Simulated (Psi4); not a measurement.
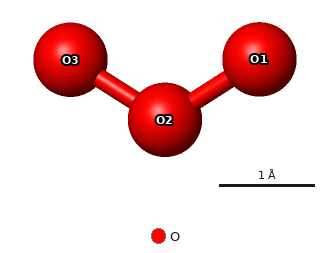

*The structure (ball-and-stick view, seen at a tilt; atoms are numbered from 1 in the order of the input).*

O$_{3}$: polarizability calculation

- system: O$_{3}$, SMILES O=[O+][O-]
- method: CAM-B3LYP/cc-pVTZ, RKS (Psi4 1.11)

The geometry comes from this level: PBE0-D4/def2-TZVP.

### Input file (input.dat)
```
memory 1600 mb

molecule {
  O      1.60381056    -1.01270423     0.77384285
  O     -0.43255831    -0.60017702    -0.30122234
  O     -1.17125225     1.61288125    -0.47262050
  units au
  symmetry c1
}

set {
  reference            rks
  puream               true
  scf_type             pk
  dft_radial_points    99
  dft_spherical_points 590
}

properties("cam-b3lyp/cc-pVTZ", properties=['dipole_polarizabilities'])
```

Hardware: 1 thread of Intel Xeon (Granite Rapids), 12 GiB of memory available, shared host.

Command:
```bash
psi4 -i input.dat -o output.dat -n 1
```

### Log
```
Psi4 1.11 release

   => Loading Basis Set <=

    Name: CC-PVTZ
    Role: ORBITAL
    Keyword: BASIS

         ---------------------------------------------------------
                                   SCF
                              RKS Reference
                        1 Threads,   1525 MiB Core
         ---------------------------------------------------------

  ==> Geometry <==

    Molecular point group: c1
    Full point group: Cs

    Geometry (in Bohr), charge = 0, multiplicity = 1:

       Center              X                  Y                   Z               Mass
    ------------   -----------------  -----------------  -----------------  -----------------
         O            1.778257784094    -1.017059572726    -0.000000000000    15.994914619570
         O           -0.524153215893    -0.602758204655     0.000000000000    15.994914619570
         O           -1.254104568201     1.619817777381    -0.000000000000    15.994914619570

  Running in c1 symmetry.

  Rotational constants: A =      3.93245  B =      0.46614  C =      0.41674 [cm^-1]
  Rotational constants: A = 117891.98521  B =  13974.45958  C =  12493.52543 [MHz]
  Nuclear repulsion =   70.641648351295615

  Charge       = 0
  Multiplicity = 1
  Electrons    = 24
  Nalpha       = 12
  Nbeta        = 12

  ==> Algorithm <==

  SCF Algorithm Type is PK.
  DIIS enabled.
  MOM disabled.
  Fractional occupation disabled.
  Guess Type is SAD.
  Energy threshold   = 1.00e-06
  Density threshold  = 1.00e-06
  Integral threshold = 1.00e-12

  ==> Primary Basis <==

  Basis Set: CC-PVTZ
    Blend: CC-PVTZ
    Number of shells: 30
    Number of basis functions: 90
    Number of Cartesian functions: 105
    Spherical Harmonics?: true
    Max angular momentum: 3

  ==> DFT Potential <==

   => LibXC <=

    Version 7.1.2

   => Composite Functional: CAM-B3LYP <=

    CAM-B3LYP Hyb-GGA Exchange-Correlation Functional

    Deriv               =              1
    GGA                 =           TRUE
    Meta                =          FALSE

    Exchange Hybrid     =           TRUE
    MP2 Hybrid          =          FALSE

   => Exchange Functionals <=

    0.3500         Becke 88 [omega = 0.3300]
    0.4600   Short-range recipe for B88 functional - erf [omega = 0.3300]

   => Exact (HF) Exchange <=

    0.4600            HF,LR [omega = 0.3300]
    0.1900               HF

   => Correlation Functionals <=

    0.1900   Vosko, Wilk & Nusair (VWN5)
    0.8100   Lee, Yang & Parr

   => LibXC Density Thresholds  <==

    XC_HYB_GGA_XC_CAM_B3LYP:  1.00E-14

   => Molecular Quadrature <=

    Radial Scheme          =       TREUTLER
    Pruning Scheme         =           NONE
    Nuclear Scheme         =       TREUTLER

    Blocking Scheme        =         OCTREE
    BS radius alpha        =              1
    Pruning alpha          =              1
    Radial Points          =             99
    Spherical Points       =            590
    Total Points           =         163867
    Total Blocks           =           1286
    Max Points             =            256
    Max Functions          =             90
    Weights Tolerance      =       1.00E-15

  ==> Integral Setup <==

  Using in-core PK algorithm.
   Calculation information:
      Number of atoms:                   3
      Number of AO shells:              30
      Number of primitives:             78
      Number of atomic orbitals:       105
      Number of basis functions:        90

      Integral cutoff                 1.00e-12
      Number of threads:                 1

  Performing in-core PK
  Using 25159680 doubles for integral storage.
  We computed 108295 shell quartets total.
  Whereas there are 108345 unique shell quartets.

  Computing range-separated integrals for PK
  We computed 108295 wK shell quartets total.
  Whereas there are 108345 wK unique shell quartets.

  ==> DiskJK: Disk-Based J/K Matrices <==

    J tasked:                  Yes
    K tasked:                  Yes
    wK tasked:                 Yes
    Omega:               3.300E-01
    Memory [MiB]:              761
    Schwarz Cutoff:          1E-12

  Cached 100.0% of DFT collocation blocks in 0.374 [GiB].

  Minimum eigenvalue in the overlap matrix is 3.5850535869E-03.
  Reciprocal condition number of the overlap matrix is 8.3008840192E-04.
    Using symmetric orthogonalization.

  ==> Pre-Iterations <==

  SCF Guess: Superposition of Atomic Densities via on-the-fly atomic UHF (no occupation information).

   -------------------------
    Irrep   Nso     Nmo
   -------------------------
     A         90      90
   -------------------------
    Total      90      90
   -------------------------

  ==> Iterations <==

                        Total Energy        Delta E     RMS |[F,P]|

   @RKS iter SAD:  -225.10160320420505   -2.25102e+02   0.00000e+00
   @RKS iter   1:  -225.26832679142262   -1.66724e-01   7.82860e-03 ADIIS/DIIS
   @RKS iter   2:  -225.02887480455746    2.39452e-01   1.30113e-02 ADIIS/DIIS
   @RKS iter   3:  -225.42393686038548   -3.95062e-01   7.26423e-04 ADIIS/DIIS
   @RKS iter   4:  -225.42494256402651   -1.00570e-03   1.84675e-04 ADIIS/DIIS
   @RKS iter   5:  -225.42502596384935   -8.33998e-05   3.94870e-05 DIIS
   @RKS iter   6:  -225.42503035194869   -4.38810e-06   6.27397e-06 DIIS
   @RKS iter   7:  -225.42503045186754   -9.99189e-08   6.13569e-06 DIIS
   @RKS iter   8:  -225.42503054942046   -9.75529e-08   1.96243e-06 DIIS
   @RKS iter   9:  -225.42503056113725   -1.17168e-08   1.55663e-07 DIIS
  Energy and wave function converged.

  ==> Post-Iterations <==

   Electrons on quadrature grid:
      Ntotal   =   24.0000004302 ; deviation = 4.302e-07

    Orbital Energies [Eh]
    ---------------------

    Doubly Occupied:

       1A    -19.515679     2A    -19.320669     3A    -19.320642
       4A     -1.478535     5A     -1.198638     6A     -0.855086
       7A     -0.693996     8A     -0.681282     9A     -0.669236
      10A     -0.429409    11A     -0.422169    12A     -0.409075

    Virtual:

      13A     -0.128754    14A      0.160959    15A      0.246852
      16A      0.496510    17A      0.533245    18A      0.540177
      19A      0.593006    20A      0.616579    21A      0.629513
      22A      0.657205    23A      0.691908    24A      0.746994
      25A      0.747778    26A      1.138054    27A      1.207495
      28A      1.232292    29A      1.241384    30A      1.297094
      31A      1.533710    32A      1.556281    33A      1.591831
      34A      1.609654    35A      1.877902    36A      2.012671
      37A      2.121745    38A      2.159259    39A      2.203560
      40A      2.275068    41A      2.288281    42A      2.497046
      43A      3.398404    44A      3.527858    45A      3.577755
      46A      3.656044    47A      3.676817    48A      3.769753
      49A      3.845837    50A      4.499263    51A      4.536693
      52A      4.547053    53A      4.579611    54A      4.661900
      55A      4.697577    56A      4.743122    57A      4.877607
      58A      4.941836    59A      5.133393    60A      5.135485
      61A      5.149294    62A      5.153718    63A      5.262085
      64A      5.462924    65A      5.514715    66A      5.746991
      67A      5.844072    68A      6.023911    69A      6.076933
      70A      6.123599    71A      6.181831    72A      6.197847
      73A      6.255154    74A      6.321791    75A      6.359780
      76A      6.430749    77A      6.434727    78A      6.462050
      79A      6.569272    80A      6.632673    81A      6.725422
      82A      6.774587    83A      7.088626    84A      7.178112
      85A      7.197914    86A      7.373129    87A      7.766144
      88A      7.767817    89A     10.531761    90A     12.622249

    Final Occupation by Irrep:
              A
    DOCC [    12 ]
    NA   [    12 ]
    NB   [    12 ]

  @RKS Final Energy:  -225.42503056113725

   => Energetics <=

    Nuclear Repulsion Energy =             70.6416483512956148
    One-Electron Energy =                -449.1331818542315659
    Two-Electron Energy =                 171.9829049241270127
    DFT Exchange-Correlation Energy =     -18.9164019823282992
    Empirical Dispersion Energy =           0.0000000000000000
    VV10 Nonlocal Energy =                  0.0000000000000000
    Total Energy =                       -225.4250305611372482

Computation Completed

Properties will be evaluated at   0.000000,   0.000000,   0.000000 [a0]

Properties computed using the CAM-B3LYP density matrix

 Multipole Moments:

 ------------------------------------------------------------------------------------
     Multipole            Electronic (a.u.)      Nuclear  (a.u.)        Total (a.u.)
 ------------------------------------------------------------------------------------

 L = 1.  Multiply by 2.5417464519 to convert [e a0] to [Debye]
 Dipole X            :         -0.1770818            0.0000000           -0.1770818
 Dipole Y            :         -0.2036204            0.0000000           -0.2036204
 Dipole Z            :         -0.0000000            0.0000000           -0.0000000
 Magnitude           :                                                    0.2698504

 ------------------------------------------------------------------------------------

         ---------------------------------------------------------
                       CPSCF Linear Response Solver
         ---------------------------------------------------------

   ==> Requested Responses <==

    Dipole polarizabilities

   ==> Coupled-Perturbed RKS Solver <==

    Maxiter             =         100
    Convergence         =   1.000E-06
    Number of equations =           3
   -----------------------------------------------------
     Iter   Residual RMS      Max RMS  Remain  Time [s]
   -----------------------------------------------------
    Guess      3.249e+00    3.769e+00       3         1
        1      1.178e+00    1.512e+00       3         2
        2      3.472e-01    5.088e-01       3         3
        3      1.388e-01    2.068e-01       3         4
        4      3.323e-02    4.963e-02       3         5
        5      1.248e-02    1.841e-02       3         6
        6      2.632e-03    3.878e-03       3         7
        7      5.576e-04    8.382e-04       3         8
        8      1.433e-04    2.148e-04       3         9
        9      2.722e-05    4.087e-05       2        10
       10      5.619e-06    8.260e-06       2        11
       11      1.097e-06    1.449e-06       2        12
       12      3.095e-07    2.535e-07       0        13
   -----------------------------------------------------

    Solver has converged.

   ==> Response Properties <==

    => Dipole polarizabilities <=

              X          Y          Z
    ----- ---------- ---------- ----------
      X     19.05595   -8.74850   -0.00000
      Y     -8.74850   16.60278    0.00000
      Z     -0.00000    0.00000    6.85626

	total time  =         18 seconds =       0.30 minutes

    Psi4 run time: 0:00:17.91
```

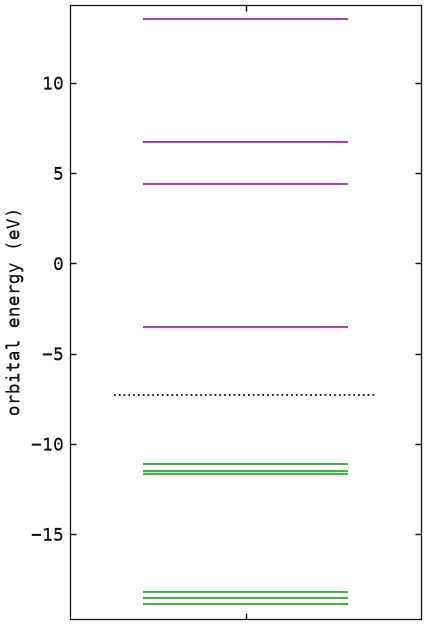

*Orbital energies near the frontier; the dotted line parts filled from empty levels, and levels within 0.02 eV of each other stand side by side.*

Highest filled −11.13 eV, lowest empty −3.50 eV, 7.63 eV apart.

### Summary

| quantity | value |
| --- | --- |
| outcome | converged |
| total energy | −225.425031 hartree |
| basis functions | 90 |
| HOMO | −11.13 eV |
| LUMO | −3.50 eV |
| dipole moment | 0.69 D |
| wall time | 19 s |
| peak memory | 0.8 GiB |
